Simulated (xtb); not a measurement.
Geometry relaxation of CH$_{6}$OSSi (part 1 of 4)

System: CH$_{6}$OSSi.
Method: GFN2-xTB (xtb 6.7.1 later snapshot).

The geometry comes from this level: PBE0-D4/def2-TZVP.

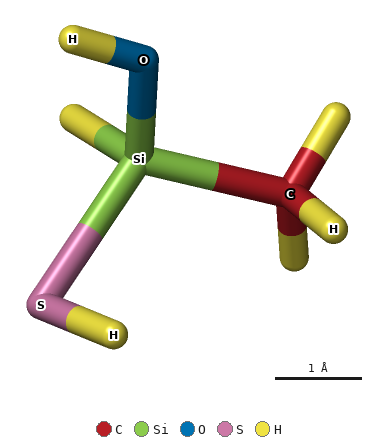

*The starting structure (stick view, seen at a tilt).*

Bond lengths as drawn: C–H 1.09 Å, C–Si 1.85 Å, H–O 0.96 Å, H–S 1.34 Å, H–Si 1.49 Å, O–Si 1.65 Å and S–Si 2.14 Å.

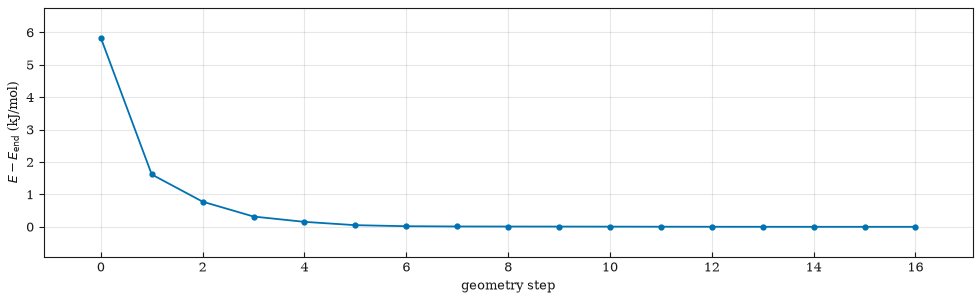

*Progress of the relaxation, step by step (steps are counted from 0).*

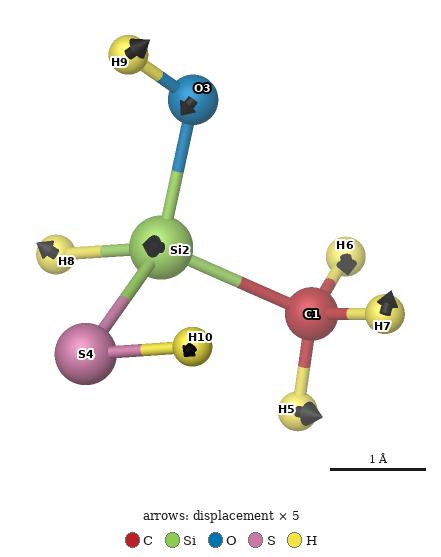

*The starting structure with the displacements as black arrows, magnified 5 times (ball-and-stick view, seen at a tilt). The two geometries are laid on each other by the best rigid fit.*

The largest move after the best rigid fit is that of H5, 0.068 Å. Largest moves by element: H 0.068 Å, Si 0.056 Å, O 0.044 Å, C 0.014 Å, S 0.008 Å. Among the contacts that change: C1–Si2 1.852 → 1.888 Å, Si2–H8 1.487 → 1.454 Å, Si2–S4 2.141 → 2.168 Å, Si2–O3 1.646 → 1.624 Å. Among the angles that change: Si2–O3–H9 116.8° → 122.8°, C1–Si2–H8 112.4° → 115.7°, O3–Si2–S4 112.0° → 109.8°. After 16 geometry steps the energy has fallen by 5.84 kJ/mol. (Atoms are counted from 1 in the order of the input.)

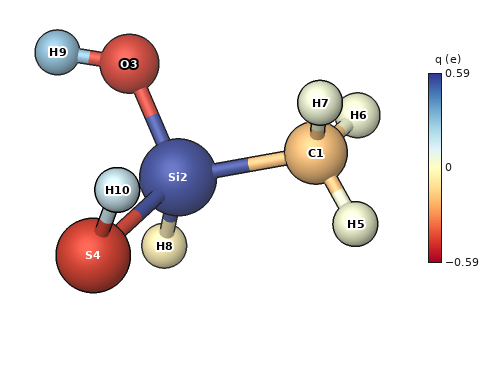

*Mulliken charges, as the colour of each atom (ball-and-stick view, seen at an oblique angle; atoms are numbered from 1 in the order of the input).*

By element: C −0.19, Si +0.56, O −0.46, S −0.44 and H −0.06 to +0.31 e.

The input and output of the run follow.

## Input (input.xyz)
```
10
CH6OSSi
C     -0.95340     0.91290    -0.36840
Si    -0.03170    -0.57910     0.22650
O      0.66110    -0.13910     1.65340
S      1.41720    -1.28630    -1.18260
H     -1.48170     0.69230    -1.29790
H     -1.68160     1.23020     0.38220
H     -0.26750     1.74380    -0.54870
H     -0.91480    -1.76450     0.38680
H      1.28510    -0.75640     2.03920
H      2.05060    -0.10500    -1.28780
```

## File .CHRG
```
0
```

## File .UHF
```
0
```

Command:
```bash
xtb input.xyz --gfn2 -o vtight --parallel 1 | tee run.log
```

## The program's output
```
* xtb version 6.7.1
   ID    Z sym.   atoms
    1    6 C      1
    2   14 Si     2
    3    8 O      3
    4   16 S      4
    5    1 H      5-10

           -------------------------------------------------
          |                Calculation Setup                |
           -------------------------------------------------

          program call               : xtb input.xyz --gfn2 -o vtight --parallel 1
          coordinate file            : input.xyz
          omp threads                :                     1

           -------------------------------------------------
          |                 G F N 2 - x T B                 |
           -------------------------------------------------

      * Hamiltonian:
        H0-scaling (s, p, d)           1.850000    2.230000    2.230000
        zeta-weighting                 0.500000
      * Dispersion:
        s8                             2.700000
        a1                             0.520000
        a2                             5.000000
        s9                             5.000000
      * Repulsion:
        kExp                           1.500000    1.000000
        rExp                           1.000000
      * Coulomb:
        alpha                          2.000000
        third order                    shell-resolved
        anisotropic                    true
        a3                             3.000000
        a5                             4.000000
        cn-shift                       1.200000
        cn-exp                         4.000000
        max-rad                        5.000000

          ...................................................
          :                      SETUP                      :
          :.................................................:
          :  # basis functions                  34          :
          :  # atomic orbitals                  32          :
          :  # shells                           16          :
          :  # electrons                        26          :
          :  max. iterations                   250          :
          :  Hamiltonian                  GFN2-xTB          :
          :  restarted?                      false          :
          :  GBSA solvation                  false          :
          :  PC potential                    false          :
          :  electronic temp.          300.0000000     K    :
          :  accuracy                    1.0000000          :
          :  -> integral cutoff          0.2500000E+02      :
          :  -> integral neglect         0.1000000E-07      :
          :  -> SCF convergence          0.1000000E-05 Eh   :
          :  -> wf. convergence          0.1000000E-03 e    :
          :  Broyden damping             0.4000000          :
          :  net charge                          0          :
          :  unpaired electrons                  0          :
          ...................................................

 iter      E             dE          RMSdq      gap      omega  full diag
   1    -14.3360417 -0.143360E+02  0.679E+00    6.11       0.0  T
   2    -14.4096785 -0.736368E-01  0.283E+00    5.46       1.0  T
   3    -14.4107875 -0.110899E-02  0.238E+00    5.56       1.0  T
   4    -14.4248781 -0.140906E-01  0.756E-01    5.29       1.0  T
   5    -14.4248792 -0.112273E-05  0.511E-01    5.37       1.0  T
   6    -14.4254478 -0.568641E-03  0.131E-01    5.34       1.0  T
   7    -14.4254585 -0.106998E-04  0.433E-02    5.34       1.0  T
   8    -14.4254575  0.103712E-05  0.271E-02    5.34       1.2  T
   9    -14.4254594 -0.196501E-05  0.107E-02    5.33       2.9  T
  10    -14.4254599 -0.415748E-06  0.260E-03    5.34      12.2  T
  11    -14.4254599 -0.748847E-08  0.912E-04    5.34      34.7  T
  12    -14.4254599 -0.780203E-09  0.388E-04    5.34      81.5  T

   *** convergence criteria satisfied after 12 iterations ***

         #    Occupation            Energy/Eh            Energy/eV
      -------------------------------------------------------------
         1        2.0000           -0.7822933             -21.2873
       ...           ...                  ...                  ...
         7        2.0000           -0.4918987             -13.3852
         8        2.0000           -0.4814402             -13.1007
         9        2.0000           -0.4764085             -12.9637
        10        2.0000           -0.4749206             -12.9232
        11        2.0000           -0.4249502             -11.5635
        12        2.0000           -0.4128260             -11.2336
        13        2.0000           -0.3764504             -10.2437 (HOMO)
        14                         -0.1803909              -4.9087 (LUMO)
        15                         -0.1578937              -4.2965
        16                         -0.1541558              -4.1948
        17                         -0.1324924              -3.6053
        18                         -0.0453058              -1.2328
       ...                                ...                  ...
        32                          0.7437668              20.2389
      -------------------------------------------------------------
                  HL-Gap            0.1960595 Eh            5.3350 eV
             Fermi-level           -0.2784206 Eh           -7.5762 eV

 SCC (total)                   0 d,  0 h,  0 min,  0.004 sec
 SCC setup                      ...        0 min,  0.000 sec (  1.706%)
 Dispersion                     ...        0 min,  0.000 sec (  0.963%)
 classical contributions        ...        0 min,  0.000 sec (  0.160%)
 integral evaluation            ...        0 min,  0.001 sec ( 13.522%)
 iterations                     ...        0 min,  0.003 sec ( 58.253%)
 molecular gradient             ...        0 min,  0.001 sec ( 23.965%)
 printout                       ...        0 min,  0.000 sec (  1.198%)

         :::::::::::::::::::::::::::::::::::::::::::::::::::::
         ::                     SUMMARY                     ::
         :::::::::::::::::::::::::::::::::::::::::::::::::::::
         :: total energy             -14.306126878583 Eh    ::
         :: gradient norm              0.038475285815 Eh/a0 ::
         :: HOMO-LUMO gap              5.335049889876 eV    ::
         ::.................................................::
         :: SCC energy               -14.425452511571 Eh    ::
         :: -> isotropic ES            0.046829187426 Eh    ::
         :: -> anisotropic ES          0.002447308711 Eh    ::
         :: -> anisotropic XC          0.003023206103 Eh    ::
         :: -> dispersion             -0.005776520187 Eh    ::
         :: repulsion energy           0.119325632988 Eh    ::
         :: add. restraining           0.000000000000 Eh    ::
         :: total charge               0.000000000000 e     ::
         :::::::::::::::::::::::::::::::::::::::::::::::::::::

      -----------------------------------------------------------
     |                   =====================                   |
     |                        A N C O P T                        |
     |                   =====================                   |
     |               Approximate Normal Coordinate               |
     |                Rational Function Optimizer                |
      -----------------------------------------------------------

          ...................................................
          :                      SETUP                      :
          :.................................................:
          :   optimization level         verytight          :
          :   max. optcycles                   200          :
          :   ANC micro-cycles                  20          :
          :   degrees of freedom                24          :
          :.................................................:
          :   RF solver                   davidson          :
          :   write xtbopt.log                true          :
          :   linear?                        false          :
          :   energy convergence         0.1000000E-06 Eh   :
          :   grad. convergence          0.2000000E-03 Eh/α :
          :   maximum RF displ.          1.0000000          :
          :   Hlow (freq-cutoff)         0.1000000E-01      :
          :   Hmax (freq-cutoff)         5.0000000          :
          :   S6 in model hess.         20.0000000          :
          ...................................................

generating ANC from exact Hessian ...
Using Lindh-Hessian (1995)
 Shifting diagonal of input Hessian by    8.7598564281613969E-003
 Lowest  eigenvalues of input Hessian
    0.000000    0.000000    0.000000    0.000000    0.000000    0.000000
    0.010000    0.011430    0.014253    0.015744    0.018354    0.023337
    0.026018    0.031196    0.054528    0.059880    0.069550    0.091656
 Highest eigenvalues
    0.794187    1.005557    1.077194    1.080956    1.157038    1.659049

........................................................................
.............................. CYCLE    1 ..............................
........................................................................

 iter      E             dE          RMSdq      gap      omega  full diag
   1    -14.4254599 -0.144255E+02  0.153E-04    5.34       0.0  T
   2    -14.4254599 -0.370211E-10  0.652E-05    5.34     484.7  T
   3    -14.4254599 -0.157669E-10  0.640E-05    5.34     494.1  T
     SCC iter.                  ...        0 min,  0.001 sec
     gradient                   ...        0 min,  0.001 sec
 * total energy  :   -14.3061269 Eh     change       -0.7106138E-10 Eh
   gradient norm :     0.0384753 Eh/α   predicted     0.0000000E+00 (-100.00%)
   displ. norm   :     0.2021864 α      lambda       -0.3296422E-02
   maximum displ.:     0.0977328 α      in ANC's #6, #3, #12, ...

........................................................................
.............................. CYCLE    2 ..............................
........................................................................

 iter      E             dE          RMSdq      gap      omega  full diag
   1    -14.4280459 -0.144280E+02  0.470E-01    5.43       0.0  T
   2    -14.4280994 -0.534865E-04  0.294E-01    5.39       1.0  T
   3    -14.4280957  0.363074E-05  0.103E-01    5.38       1.0  T
   4    -14.4280945  0.123161E-05  0.660E-02    5.37       1.0  T
   5    -14.4281126 -0.180988E-04  0.173E-02    5.38       1.8  T
   6    -14.4281127 -0.844927E-07  0.733E-03    5.38       4.3  T
   7    -14.4281127 -0.876558E-08  0.327E-03    5.38       9.7  T
   8    -14.4281127 -0.123077E-08  0.119E-03    5.38      26.6  T
   9    -14.4281127 -0.536357E-09  0.306E-04    5.38     103.3  T
  10    -14.4281127 -0.163229E-10  0.768E-05    5.38     412.0  T
     SCC iter.                  ...        0 min,  0.002 sec
     gradient                   ...        0 min,  0.001 sec
 * total energy  :   -14.3077341 Eh     change       -0.1607214E-02 Eh
   gradient norm :     0.0147866 Eh/α   predicted    -0.1715591E-02 (   6.74%)
   displ. norm   :     0.1826184 α      lambda       -0.1003477E-02
   maximum displ.:     0.1395502 α      in ANC's #3, #5, #2, ...

........................................................................
.............................. CYCLE    3 ..............................
........................................................................

 iter      E             dE          RMSdq      gap      omega  full diag
   1    -14.4307703 -0.144308E+02  0.387E-01    5.28       0.0  T
   2    -14.4307785 -0.817014E-05  0.273E-01    5.29       1.0  T
   3    -14.4307592  0.192114E-04  0.679E-02    5.27       1.0  T
   4    -14.4307812 -0.219824E-04  0.330E-02    5.28       1.0  T
   5    -14.4307839 -0.270368E-05  0.177E-02    5.28       1.8  T
   6    -14.4307839 -0.130284E-08  0.100E-02    5.28       3.2  T
   7    -14.4307840 -0.517585E-07  0.254E-03    5.28      12.4  T
   8    -14.4307840 -0.164147E-08  0.674E-04    5.28      46.9  T
   9    -14.4307840 -0.135966E-09  0.253E-04    5.28     125.2  T
     SCC iter.                  ...        0 min,  0.002 sec
     gradient                   ...        0 min,  0.001 sec
 * total energy  :   -14.3080539 Eh     change       -0.3198487E-03 Eh
   gradient norm :     0.0085838 Eh/α   predicted    -0.5184709E-03 (  62.10%)
   displ. norm   :     0.0641566 α      lambda       -0.2758401E-03
   maximum displ.:     0.0373951 α      in ANC's #3, #4, #6, ...

........................................................................
.............................. CYCLE    4 ..............................
........................................................................

 iter      E             dE          RMSdq      gap      omega  full diag
   1    -14.4312844 -0.144313E+02  0.136E-01    5.36       0.0  T
   2    -14.4312860 -0.167214E-05  0.860E-02    5.36       1.0  T
   3    -14.4312825  0.357788E-05  0.308E-02    5.36       1.0  T
   4    -14.4312869 -0.441018E-05  0.118E-02    5.36       2.7  T
   5    -14.4312869 -0.811165E-07  0.327E-03    5.36       9.7  T
   6    -14.4312869  0.471521E-09  0.211E-03    5.36      15.0  T
   7    -14.4312869 -0.230750E-08  0.101E-03    5.36      31.3  T
   8    -14.4312869 -0.359940E-09  0.368E-04    5.36      85.9  T
   9    -14.4312869 -0.291873E-10  0.799E-05    5.36     395.7  T
     SCC iter.                  ...        0 min,  0.002 sec
     gradient                   ...        0 min,  0.001 sec
 * total energy  :   -14.3082285 Eh     change       -0.1745950E-03 Eh
   gradient norm :     0.0053069 Eh/α   predicted    -0.1384885E-03 ( -20.68%)
   displ. norm   :     0.0422290 α      lambda       -0.8828224E-04
   maximum displ.:     0.0246981 α      in ANC's #7, #4, #8, ...
```

Timing: the xtb run behind this (10 atoms in its input) took 0.08 s of wall time on one thread of Arm Neoverse V2. The host was shared, so the time is rough.
